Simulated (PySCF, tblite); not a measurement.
# C₆H₁₅O₄P: changes of charge

What do calculations give for the changes of charge of C₆H₁₅O₄P (`CCOP(=O)(OCC)OCC`)?

Computed with tblite 0.8.0 and PySCF 2.14.0 and routines of our own; the level stands in each step. Atoms count from 0.

## Step 1: The starting structure

26 atoms, charge 0, multiplicity 1; geometry from: start built from the parent or by distance geometry.

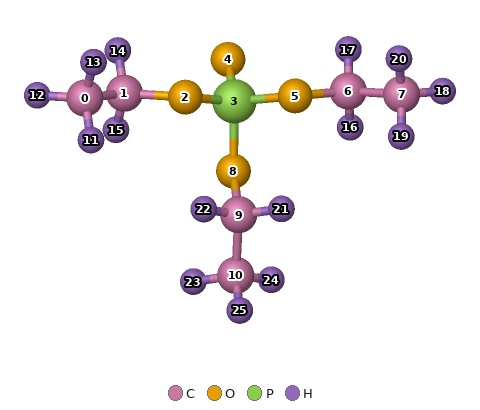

The starting geometry (carbon pink, oxygen amber, phosphorus green, hydrogen purple).

## Step 2: Optimising the geometry with GFN2-xTB

The job: settings as JSON, then the geometry in Å.

```
{"job": {"kind": "relax", "xc": "GFN2-xTB", "basis": "xTB"}, "charge": 0, "multiplicity": 1}
C     -3.481900     1.344000     0.747100
C     -2.408400     1.342600    -0.310900
O     -1.143700     1.091400     0.366100
P      0.109400     0.861900    -0.611400
O      0.250800     1.813700    -1.709400
O      1.337900     0.819600     0.431400
C      2.644500     0.782200    -0.143600
C      3.667600     0.567800     0.977700
O     -0.035300    -0.698400    -1.045800
C     -0.194200    -1.685800    -0.037000
C     -0.320500    -3.037900    -0.723100
H     -3.543700     0.389300     1.288400
H     -4.482700     1.534800     0.305000
H     -3.304000     2.126300     1.491000
H     -2.362000     2.313700    -0.805900
H     -2.592100     0.545300    -1.000500
H      2.700400    -0.034900    -0.855800
H      2.840200     1.710500    -0.649800
H      4.670100     0.527000     0.578400
H      3.460700    -0.373900     1.512600
H      3.591100     1.376500     1.717800
H      0.689200    -1.671800     0.610900
H     -1.066000    -1.465800     0.579100
H     -1.194300    -3.064500    -1.390200
H      0.569400    -3.234700    -1.328300
H     -0.444700    -3.833800     0.032800
```

On the command line:

```sh
OMP_NUM_THREADS=1 python redox_run.py task.json out
```

This one command runs all jobs of the session in turn.

The program printed:

```text
step      E/eV     max force
  0   -1072.76596    1.224
  1   -1072.84020    0.451
  2   -1072.85598    0.314
  3   -1072.86754    0.315
  4   -1072.87926    0.248
  5   -1072.88689    0.172
  6   -1072.89239    0.170
  7   -1072.89790    0.181
  8   -1072.90318    0.133
  9   -1072.90667    0.105
 10   -1072.90895    0.094
 11   -1072.91072    0.081
 12   -1072.91206    0.067
 13   -1072.91284    0.049
 14   -1072.91331    0.042
 15   -1072.91371    0.044
 16   -1072.91409    0.040
 17   -1072.91439    0.041
 18   -1072.91465    0.041
 19   -1072.91495    0.036
 20   -1072.91529    0.040
 21   -1072.91561    0.038
 22   -1072.91583    0.030
 23   -1072.91600    0.024
 24   -1072.91615    0.030
 25   -1072.91631    0.030
 26   -1072.91645    0.025
 27   -1072.91656    0.024
 28   -1072.91668    0.024
 29   -1072.91682    0.030
 30   -1072.91700    0.038
 31   -1072.91719    0.032
 32   -1072.91738    0.027
 33   -1072.91761    0.036
 34   -1072.91793    0.040
 35   -1072.91837    0.054
 36   -1072.91885    0.050
 37   -1072.91922    0.041
 38   -1072.91942    0.032
 39   -1072.91954    0.029
 40   -1072.91965    0.027
 41   -1072.91976    0.026
 42   -1072.91987    0.023
 43   -1072.91998    0.022
 44   -1072.92010    0.031
 45   -1072.92024    0.033
 46   -1072.92038    0.027
 47   -1072.92053    0.026
 48   -1072.92070    0.023
 49   -1072.92087    0.027
 50   -1072.92103    0.031
 51   -1072.92116    0.028
 52   -1072.92130    0.024
 53   -1072.92147    0.029
 54   -1072.92168    0.032
 55   -1072.92191    0.031
 56   -1072.92211    0.025
 57   -1072.92228    0.027
 58   -1072.92245    0.028
 59   -1072.92263    0.032
 60   -1072.92278    0.032
 61   -1072.92292    0.025
 62   -1072.92308    0.026
 63   -1072.92327    0.029
 64   -1072.92348    0.030
 65   -1072.92370    0.034
 66   -1072.92391    0.035
 67   -1072.92411    0.031
 68   -1072.92429    0.027
 69   -1072.92440    0.018
 70   -1072.92447    0.018
 71   -1072.92454    0.022
 72   -1072.92465    0.025
 73   -1072.92482    0.031
 74   -1072.92503    0.034
 75   -1072.92526    0.051
 76   -1072.92545    0.062
 77   -1072.92590    0.049
 78   -1072.92660    0.045
 79   -1072.92731    0.045
 80   -1072.92785    0.052
 81   -1072.92819    0.044
 82   -1072.92850    0.040
 83   -1072.92874    0.024
 84   -1072.92885    0.019
 85   -1072.92895    0.017
 86   -1072.92901    0.017
 87   -1072.92910    0.017
 88   -1072.92918    0.018
 89   -1072.92926    0.019
 90   -1072.92933    0.021
 91   -1072.92939    0.018
 92   -1072.92946    0.017
 93   -1072.92954    0.022
 94   -1072.92964    0.028
 95   -1072.92979    0.032
 96   -1072.92997    0.034
 97   -1072.93017    0.031
 98   -1072.93036    0.032
 99   -1072.93058    0.038
100   -1072.93076    0.031
101   -1072.93096    0.019
102   -1072.93109    0.021
103   -1072.93127    0.026
104   -1072.93138    0.025
105   -1072.93147    0.018
106   -1072.93155    0.019
107   -1072.93165    0.021
108   -1072.93178    0.029
109   -1072.93197    0.025
110   -1072.93225    0.030
111   -1072.93244    0.031
112   -1072.93271    0.037
113   -1072.93307    0.046
114   -1072.93337    0.037
115   -1072.93360    0.044
116   -1072.93386    0.043
117   -1072.93424    0.047
118   -1072.93488    0.059
119   -1072.93570    0.075
120   -1072.93656    0.065
121   -1072.93739    0.062
122   -1072.93796    0.074
123   -1072.93873    0.069
124   -1072.93935    0.056
125   -1072.94017    0.067
126   -1072.94056    0.040
127   -1072.94096    0.042
128   -1072.94128    0.033
129   -1072.94166    0.045
130   -1072.94192    0.034
131   -1072.94219    0.040
132   -1072.94264    0.043
133   -1072.94314    0.059
134   -1072.94383    0.050
135   -1072.94438    0.065
136   -1072.94486    0.059
137   -1072.94535    0.055
138   -1072.94593    0.055
139   -1072.94656    0.075
140   -1072.94731    0.053
141   -1072.94836    0.062
142   -1072.94903    0.053
143   -1072.94870    0.096
144   -1072.95009    0.050
145   -1072.95058    0.046
146   -1072.95175    0.050
147   -1072.95224    0.046
148   -1072.95382    0.063
149   -1072.95502    0.092
150   -1072.95677    0.092
151   -1072.95843    0.116
152   -1072.95778    0.159
153   -1072.96165    0.122
154   -1072.96256    0.081
155   -1072.96463    0.097
156   -1072.96564    0.242
157   -1072.96913    0.113
158   -1072.97150    0.109
159   -1072.97487    0.219
160   -1072.97787    0.059
161   -1072.97936    0.077
162   -1072.97973    0.216
163   -1072.98246    0.125
164   -1072.98399    0.099
165   -1072.98952    0.165
166   -1072.99208    0.121
167   -1072.99560    0.124
168   -1072.99965    0.244
169   -1073.00642    0.142
170   -1073.01484    0.166
171   -1073.02226    0.310
172   -1073.02762    0.400
173   -1073.02960    0.465
174   -1073.03585    0.340
175   -1073.03940    0.334
176   -1073.04831    0.116
177   -1073.04992    0.251
178   -1073.05465    0.150
179   -1073.05796    0.085
180   -1073.05965    0.072
181   -1073.06046    0.062
182   -1073.06106    0.037
183   -1073.06129    0.052
184   -1073.06151    0.031
185   -1073.06173    0.028
186   -1073.06182    0.022
187   -1073.06192    0.019
188   -1073.06201    0.019
189   -1073.06210    0.019
190   -1073.06217    0.023
191   -1073.06224    0.019
192   -1073.06233    0.021
193   -1073.06242    0.024
194   -1073.06252    0.021
195   -1073.06264    0.020
196   -1073.06283    0.025
197   -1073.06310    0.036
198   -1073.06343    0.046
199   -1073.06377    0.049
200   -1073.06410    0.041
201   -1073.06439    0.035
202   -1073.06464    0.035
203   -1073.06486    0.033
204   -1073.06503    0.028
205   -1073.06514    0.030
206   -1073.06524    0.021
207   -1073.06533    0.016
208   -1073.06540    0.012
209   -1073.06544    0.013
210   -1073.06549    0.014
211   -1073.06554    0.016
212   -1073.06560    0.014
213   -1073.06564    0.015
214   -1073.06568    0.017
215   -1073.06571    0.014
216   -1073.06576    0.016
217   -1073.06583    0.019
218   -1073.06592    0.020
219   -1073.06601    0.021
220   -1073.06612    0.019
221   -1073.06624    0.019
222   -1073.06634    0.018
223   -1073.06643    0.022
224   -1073.06649    0.018
225   -1073.06655    0.016
226   -1073.06661    0.020
227   -1073.06668    0.018
228   -1073.06674    0.014
229   -1073.06680    0.012
230   -1073.06683    0.014
231   -1073.06688    0.012
232   -1073.06691    0.012
233   -1073.06695    0.014
234   -1073.06700    0.015
235   -1073.06705    0.015
236   -1073.06710    0.017
237   -1073.06716    0.017
238   -1073.06723    0.016
239   -1073.06730    0.017
240   -1073.06737    0.016
241   -1073.06745    0.017
242   -1073.06753    0.019
243   -1073.06760    0.020
244   -1073.06767    0.016
245   -1073.06772    0.020
246   -1073.06779    0.017
247   -1073.06788    0.020
248   -1073.06794    0.017
249   -1073.06801    0.015
250   -1073.06807    0.012
251   -1073.06811    0.013
252   -1073.06814    0.016
253   -1073.06817    0.011
254   -1073.06821    0.010
255   -1073.06824    0.012
256   -1073.06828    0.012
257   -1073.06833    0.015
258   -1073.06839    0.016
259   -1073.06851    0.023
260   -1073.06870    0.036
261   -1073.06904    0.051
262   -1073.06928    0.093
263   -1073.07003    0.083
264   -1073.07120    0.065
265   -1073.07184    0.130
266   -1073.07270    0.116
267   -1073.07505    0.082
268   -1073.07652    0.112
269   -1073.07831    0.084
270   -1073.08178    0.083
271   -1073.08091    0.149
272   -1073.08163    0.142
273   -1073.08167    0.137
274   -1073.08400    0.066
275   -1073.08453    0.060
276   -1073.08536    0.060
277   -1073.08651    0.033
278   -1073.08687    0.038
279   -1073.08713    0.025
280   -1073.08733    0.036
281   -1073.08753    0.037
282   -1073.08776    0.028
283   -1073.08802    0.033
284   -1073.08823    0.039
285   -1073.08849    0.039
286   -1073.08882    0.033
287   -1073.08915    0.035
288   -1073.08937    0.037
289   -1073.08955    0.030
290   -1073.08970    0.029
291   -1073.08985    0.021
292   -1073.08997    0.024
293   -1073.09009    0.027
294   -1073.09024    0.028
295   -1073.09041    0.028
296   -1073.09061    0.027
297   -1073.09083    0.030
298   -1073.09106    0.031
299   -1073.09127    0.028
300   -1073.09147    0.027
301   -1073.09164    0.028
302   -1073.09181    0.033
303   -1073.09199    0.031
304   -1073.09220    0.038
305   -1073.09244    0.039
306   -1073.09277    0.047
307   -1073.09308    0.043
308   -1073.09336    0.032
309   -1073.09361    0.031
310   -1073.09388    0.029
311   -1073.09415    0.028
312   -1073.09442    0.026
313   -1073.09466    0.032
314   -1073.09489    0.036
315   -1073.09512    0.039
316   -1073.09533    0.033
317   -1073.09548    0.019
318   -1073.09561    0.032
319   -1073.09573    0.042
320   -1073.09591    0.042
321   -1073.09616    0.031
322   -1073.09641    0.029
323   -1073.09669    0.035
324   -1073.09701    0.036
325   -1073.09742    0.043
326   -1073.09801    0.065
327   -1073.09860    0.108
328   -1073.09970    0.094
329   -1073.10088    0.080
330   -1073.10234    0.072
331   -1073.10306    0.054
332   -1073.10402    0.078
333   -1073.10491    0.058
334   -1073.10531    0.038
335   -1073.10574    0.036
336   -1073.10595    0.037
337   -1073.10621    0.047
338   -1073.10650    0.049
339   -1073.10687    0.047
340   -1073.10726    0.052
341   -1073.10772    0.047
342   -1073.10820    0.050
343   -1073.10877    0.041
344   -1073.10940    0.069
345   -1073.11028    0.082
346   -1073.11116    0.072
347   -1073.11220    0.054
348   -1073.11308    0.050
349   -1073.11395    0.074
350   -1073.11343    0.172
```

Step by step: (not every step is listed)

| step | energy from step 0 (eV) | largest force (eV/Å) |
| --- | --- | --- |
| 0 | 0.0000 | 1.2243 |
| 1 | -0.0742 | 0.4509 |
| 2 | -0.0900 | 0.3141 |
| 3 | -0.1016 | 0.3146 |
| 4 | -0.1133 | 0.2481 |
| 5 | -0.1209 | 0.1716 |
| 6 | -0.1264 | 0.1703 |
| 7 | -0.1319 | 0.1810 |
| 8 | -0.1372 | 0.1329 |
| 41 | -0.1538 | 0.0260 |
| 74 | -0.1591 | 0.0342 |
| 107 | -0.1657 | 0.0206 |
| 140 | -0.1814 | 0.0535 |
| 173 | -0.2636 | 0.4651 |
| 206 | -0.2993 | 0.0211 |
| 239 | -0.3013 | 0.0169 |
| 272 | -0.3157 | 0.1422 |
| 305 | -0.3265 | 0.0390 |
| 338 | -0.3405 | 0.0488 |
| 345 | -0.3443 | 0.0823 |
| 346 | -0.3452 | 0.0722 |
| 347 | -0.3462 | 0.0539 |
| 348 | -0.3471 | 0.0503 |
| 349 | -0.3480 | 0.0736 |
| 350 | -0.3475 | 0.1722 |

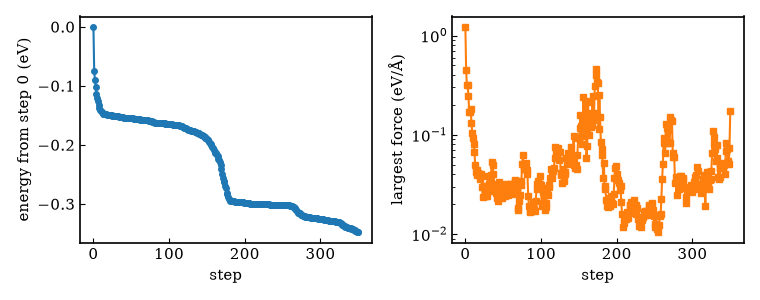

Energy and force, step by step.

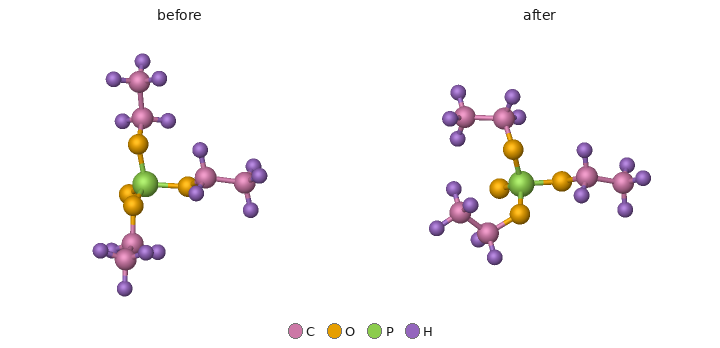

Before and after, at one scale.

Close pairs (by a distance rule), those that changed most:

| bond | before (Å) | after (Å) | change (Å) |
| --- | --- | --- | --- |
| P3–O8 | 1.626 | 1.586 | -0.040 |
| C1–O2 | 1.456 | 1.423 | -0.033 |
| C6–H17 | 1.075 | 1.100 | +0.025 |
| C1–H15 | 1.070 | 1.094 | +0.024 |
| C0–H12 | 1.111 | 1.088 | -0.023 |
| C10–H25 | 1.105 | 1.087 | -0.018 |
| C0–H11 | 1.099 | 1.086 | -0.013 |
| C10–H23 | 1.100 | 1.087 | -0.013 |

The final coordinates are the input of the step that follows.

The optimisation stopped before it met its thresholds, so this geometry is not quite a stationary point, and what follows inherits that.

## Step 3: Harmonic vibrations with GFN2-xTB

The job: settings as JSON, then the geometry in Å.

```
{"job": {"kind": "ir", "xc": "GFN2-xTB", "basis": "xTB"}, "charge": 0, "multiplicity": 1}
C     -1.818445     2.055524     1.339255
C     -2.276500     1.327690     0.087484
O     -1.592186     0.091329    -0.080671
P     -0.104312     0.161214    -0.653480
O      0.211135     1.269687    -1.547176
O      0.763068     0.075843     0.708851
C      2.137959     0.437790     0.608605
C      2.332157     1.936163     0.793733
O      0.079587    -1.256570    -1.339834
C     -0.184397    -2.452631    -0.608045
C     -0.198966    -3.603184    -1.599252
H     -1.946011     1.408813     2.202680
H     -2.402434     2.962391     1.479534
H     -0.769075     2.317386     1.241618
H     -2.104517     1.948914    -0.797759
H     -3.336625     1.065039     0.153148
H      2.645963    -0.134982     1.394717
H      2.537294     0.132655    -0.370104
H      3.392430     2.176862     0.753697
H      1.922985     2.257422     1.753551
H      1.821920     2.459957    -0.010048
H      0.600466    -2.588707     0.144041
H     -1.146238    -2.361605    -0.095831
H     -1.007687    -3.465600    -2.312634
H      0.742313    -3.631605    -2.144001
H     -0.341975    -4.544567    -1.075527
```

The program printed:

```text
mode    cm-1     km/mol
  1      24.3      0.25
  2      32.9      0.87
  3      55.6      1.24
  4      75.7      2.78
  5      94.1      1.99
  6     104.1      0.91
  7     132.0      0.60
  8     172.1      3.21
  9     187.4      5.72
 10     212.2      0.15
 11     238.6      6.32
 12     257.7      2.71
 13     276.8      2.24
 14     290.1      9.50
 15     334.5      1.04
 16     387.0      6.70
 17     391.4     28.63
 18     462.6     52.96
 19     488.4     27.02
 20     526.7     65.38
 21     713.7     85.96
 22     756.5    263.73
 23     809.0    237.77
 24     832.3      6.88
 25     836.7     11.18
 26     840.0      1.72
 27     939.0    103.43
 28     949.0     84.30
 29     968.6     91.57
 30    1075.3    128.19
 31    1082.2    136.61
 32    1093.2     65.67
 33    1099.0     89.35
 34    1107.6     35.90
 35    1116.3     43.87
 36    1144.6      8.28
 37    1152.9     13.80
 38    1154.4     12.09
 39    1244.0      1.23
 40    1260.5      0.63
 41    1265.5      4.17
 42    1276.1    314.97
 43    1325.9      0.47
 44    1334.5     10.12
 45    1339.6     17.21
 46    1392.5      4.74
 47    1396.4     15.91
 48    1398.6      9.29
 49    1458.4      1.36
 50    1465.6      0.25
 51    1471.0      3.64
 52    1472.3      3.33
 53    1475.8      4.74
 54    1478.8      0.02
 55    1484.4      1.92
 56    1491.7      6.72
 57    1492.3      5.21
 58    2872.7     30.76
 59    2910.8     32.93
 60    2915.0     39.90
 61    2928.2     19.51
 62    2945.6     40.17
 63    2946.9     18.73
 64    2996.9     25.27
 65    3031.8     26.21
 66    3035.1     23.07
 67    3039.0     17.71
 68    3045.2     20.35
 69    3047.8     22.47
 70    3053.0     20.50
 71    3055.5      5.72
 72    3059.1     16.52
ZPE 561.177  H(298)-E 602.058  G(298)-E 455.230 kJ/mol  S 492.47 J/(mol K)
```

The strongest bands and the atoms that carry them (share of the mass-weighted mode):

| cm⁻¹ | km/mol | atoms |
| --- | --- | --- |
| 756 | 263.7 | P3 40 %, O2 27 % |
| 809 | 237.8 | O8 34 %, P3 31 % |
| 939 | 103.4 | O5 26 %, H18 21 %, C7 15 % |
| 969 | 91.6 | O8 37 %, H25 23 %, C10 16 % |
| 1075 | 128.2 | C6 39 %, C7 16 %, O5 15 % |
| 1082 | 136.6 | C9 38 %, C10 18 %, O8 14 % |
| 1099 | 89.3 | C6 17 %, C1 13 %, H18 11 % |
| 1276 | 315.0 | O4 55 %, P3 36 % |

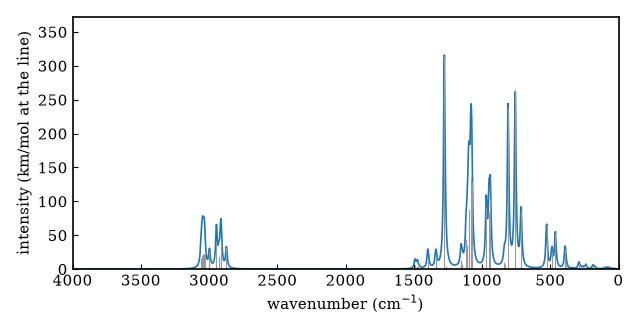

The infrared spectrum from these modes, unscaled. Lines are broadened to a width of 14 cm⁻¹ (Lorentzian).

## Step 4: Relaxing the molecule at PBE0-D3(BJ)/def2-SVP

The job, as its differences from that of step 3:

```diff
@@ -1,2 +1,2 @@
-{"job": {"kind": "ir", "xc": "GFN2-xTB", "basis": "xTB"}, "charge": 0, "multiplicity": 1}
+{"job": {"xc": "PBE0", "basis": "def2-SVP", "d3": "d3bj", "grid": 1, "kind": "geom"}, "charge": 0, "multiplicity": 1}
 C     -1.818445     2.055524     1.339255
```

The program printed:

```text
step   0  E = -878.77894641  max force = 0.018251
step   1  E = -878.78173098  max force = 0.002589
step   2  E = -878.78182934  max force = 0.001016
step   3  E = -878.78188344  max force = 0.001187
step   4  E = -878.78194683  max force = 0.001329
step   5  E = -878.78200066  max force = 0.000721
step   6  E = -878.78204435  max force = 0.000739
step   7  E = -878.78204706  max force = 0.000726
step   8  E = -878.78205826  max force = 0.000263
optimisation converged
```

Wall time 9.5 min (1 thread of Arm Neoverse N1, shared host); peak memory 1.6 GiB.

The steps of the relaxation:

| step | energy from step 0 (eV) | largest force component (eV/Å) |
| --- | --- | --- |
| 0 | 0.0000 | 0.9385 |
| 1 | -0.0758 | 0.1331 |
| 2 | -0.0784 | 0.0522 |
| 3 | -0.0799 | 0.0610 |
| 4 | -0.0816 | 0.0683 |
| 5 | -0.0831 | 0.0371 |
| 6 | -0.0843 | 0.0380 |
| 7 | -0.0844 | 0.0373 |
| 8 | -0.0847 | 0.0135 |

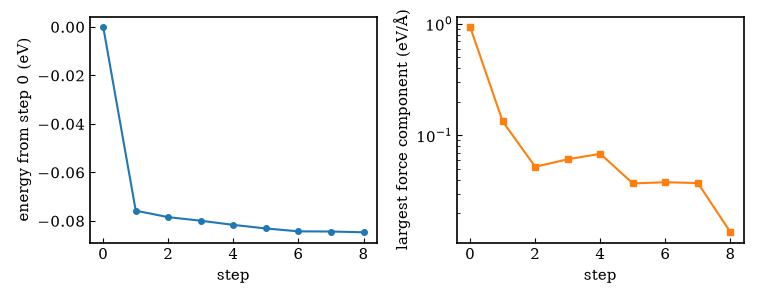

Energy and force, step by step.

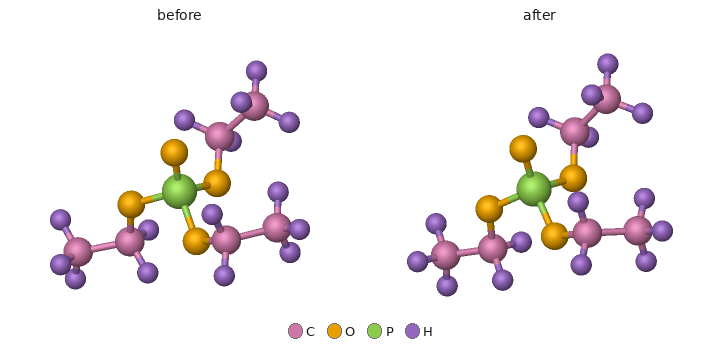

Before and after, at one scale.

Distances of close pairs at the start and the end, largest changes first:

| bond | before (Å) | after (Å) | change (Å) |
| --- | --- | --- | --- |
| P3–O4 | 1.458 | 1.474 | +0.016 |
| C0–H11 | 1.086 | 1.100 | +0.014 |
| C10–H25 | 1.087 | 1.100 | +0.013 |
| C0–H13 | 1.086 | 1.099 | +0.013 |
| C0–H12 | 1.088 | 1.101 | +0.013 |
| C7–H18 | 1.088 | 1.101 | +0.013 |
| C7–H20 | 1.087 | 1.099 | +0.013 |
| C10–H23 | 1.087 | 1.100 | +0.013 |

The end geometry stands in the next job.

| at the end point | value |
| --- | --- |
| point group (found at 0.08 Å tolerance) | C1 |
| rotational constants (GHz, main isotopes) | 1.107, 0.745, 0.553 |
| dipole moment (D) | 3.09 |

[end of part 1 of 2]
